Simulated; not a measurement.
**C3H6BNO: density, localisation and related maps**

```xyz
12

C    -0.8276   -1.6190    0.8035
C    -0.3114   -0.3835    0.8925
C     0.0786    0.4172   -0.2609
N     0.5387   -0.2145   -1.3247
B     0.3050    1.9956   -0.0863
O     1.3253    1.8594    0.6704
H    -0.9805   -2.1203   -0.1574
H    -1.1602   -2.1542    1.6959
H    -0.2199    0.1180    1.8582
H     0.7411    0.2898   -2.1798
H     0.8607   -1.1782   -1.2720
H    -0.2725    2.9346   -0.6056
```

Method: RKS PBE0/def2-SVP.

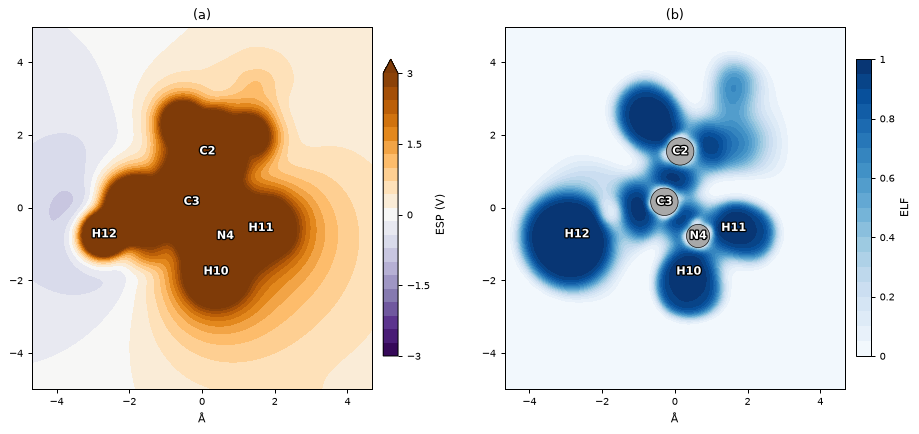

Figure 1. (a) electrostatic potential; (b) ELF on the plane of atoms C3, N4 and H10. Grey discs cover the atomic cores in the ELF map.

> Describe what can be read from this map.

The section cuts through C, N and H sites. C–N (1.32 Å): the ELF peaks at about 0.90 between the atoms, as expected for localised, covalent bonding. N–H (1.01 Å): the ELF climbs to about 1 towards the hydrogen, as it does in any bond to H (an ordinary covalent bond to hydrogen). C–C (1.46 Å): the ELF peaks at about 0.95 between the atoms: localised, covalent bonding. In this plane, outside the dense part of the molecule, the potential is most negative (−0.8 V) near H12.

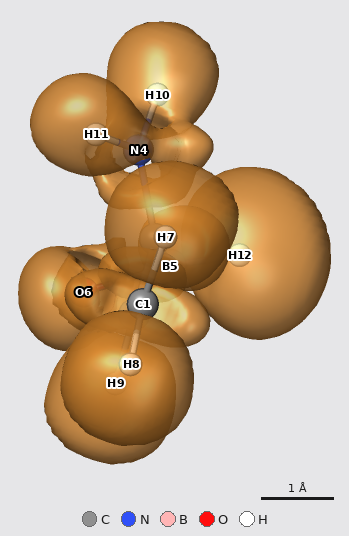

Figure 2. Isosurface of the electron localisation function at 0.8 (orange), seen at an oblique angle. Only the valence region is drawn (cores and ρ < 0.01 e/Å³ removed).

> What do the ELF domains correspond to?

The ELF exceeds this value in one region between bonded B–C atoms (shared pairs), two regions between bonded C–C atoms (shared pairs), four regions around hydrogen nuclei, one region on O in which the atom's valence shell and bonds are merged and one joined region spread over several atoms (H, N), in which their bonds and any lone pairs are merged. Profiles from the grid: B–O (1.28 Å): the ELF peaks at about 0.90 between the atoms: a polar covalent bond.

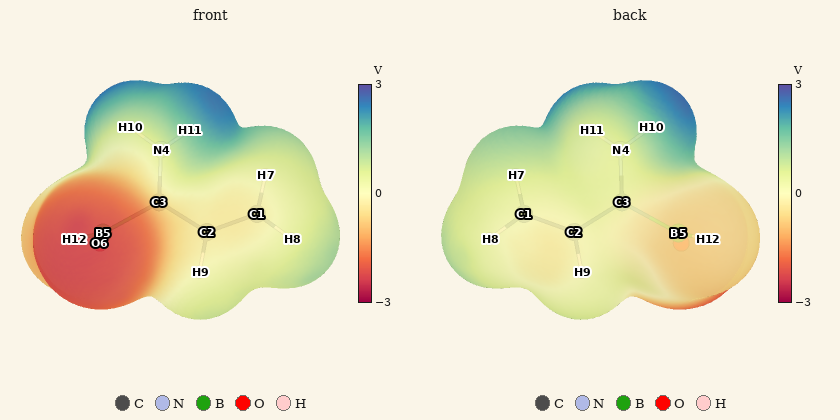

Figure 3. The molecular electrostatic potential painted on the density surface at 0.002 e/bohr³, seen from the front and from behind; red is negative and blue positive.

> Which sites attract a positive test charge, and which a negative one?

A positive charge is drawn to the negative regions and a negative charge to the positive ones. The most negative region (about −2.3 V) lies over O6, the most positive (about +2.6 V) over H10 and H11. O6 is a likely acceptor of a hydrogen bond.

The PBE0/def2-SVP relaxation behind this (12 atoms in its input) took 70 s (wall time) on 2 threads of Intel Xeon 6975P-C (Granite Rapids), with a peak memory of 0.29 GiB. The command was `dft run input.yaml --threads 2 --pin off --max-ram 3072MiB --backend cpu --events-out ev --progress --plain --runs-dir out`. The host was shared, and the program was a development build.
